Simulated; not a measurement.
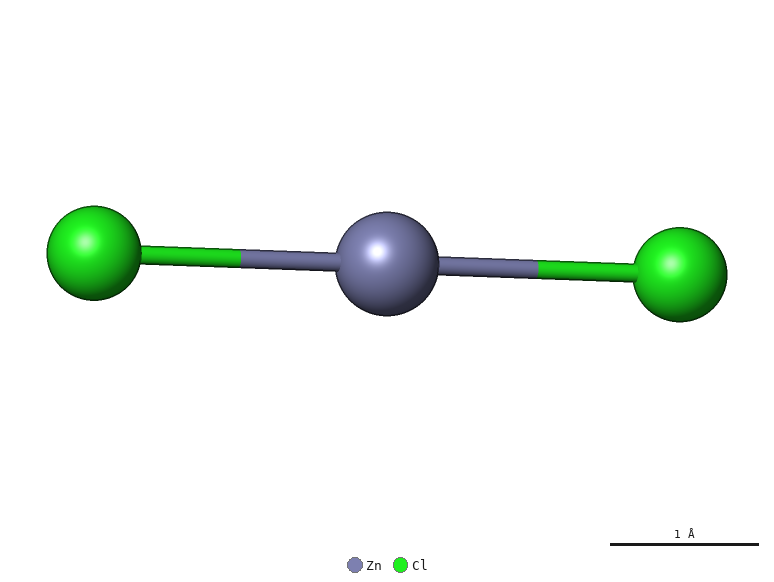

A ball-and-stick model of a molecule. Every bond is drawn as one stick, whatever its order.

The geometry was computed by an optimisation with PBE0-D4/def2-TZVP.

Describe the molecule.

It has 3 atoms: 1 zinc and 2 chlorine (ZnCl2). The point group is D∞h. All atoms lie on one line. Coordination: 1 Zn linear.

More results for the same structure follow; atom numbers are the same in all pictures, views and colours differ.

## Electronic properties

Level of theory: RKS PBE0-D4/def2-TZVPP.

**Estimate the HOMO energy (Kohn–Sham orbital).**

−9.15 eV.

**What is the HOMO–LUMO gap?**

7.51 eV.

## Thermal motion

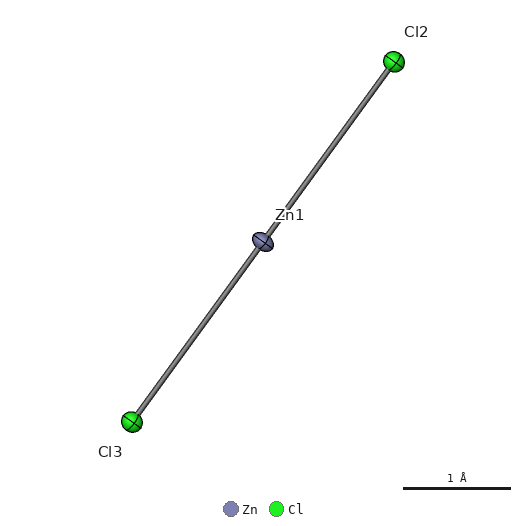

Displacement ellipsoids at the 50 % level, enlarged 2 times, from the internal vibrations of the free molecule (harmonic, no overall translation or rotation; no half-axis is drawn under 0.075 Å). Vibrations computed with RKS PBE0-D4/def2-TZVP. Temperature: 0 K (zero-point motion alone).

Give the displacement parameters, one line for each set of equivalent atoms.

```tsv
atom	U_eq (Å²)	rms amplitudes (Å)
Zn1	0.00093	0.016, 0.036, 0.036
Cl2, Cl3	0.0010	0.030, 0.033, 0.033
```

## Vibrations

Harmonic vibrations computed with RKS PBE0-D4/def2-TZVP at a stationary point of the same level.

**List the wavenumbers.**

4 modes: 106, 106, 355, 509 cm⁻¹.

## Charges

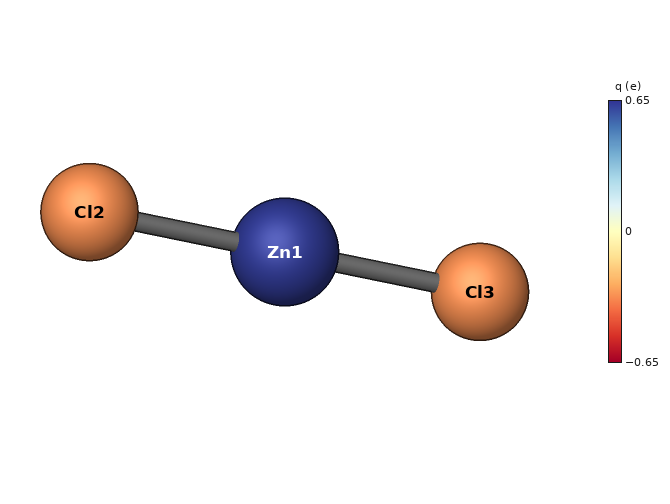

Atoms are coloured by their Mulliken charges. Method: RKS PBE0-D4/def2-TZVP.

Give the Mulliken charges atom by atom.

| atom | value (e) |
| --- | --- |
| Zn1 | 0.63 |
| Cl2 | −0.32 |
| Cl3 | −0.32 |

Mulliken values depend strongly on the basis set and can even reverse the polarity of a bond.

Wall time of the runs with 3 atoms in the input: PBE0-D4/def2-TZVPP, 2.2 s; PBE0-D4/def2-TZVP relaxation, 13 s; PBE0-D4/def2-TZVP vibrational analysis, 20 s. They ran on 4 threads (processor not recorded). This isn't a like-for-like benchmark. The program was a development build.
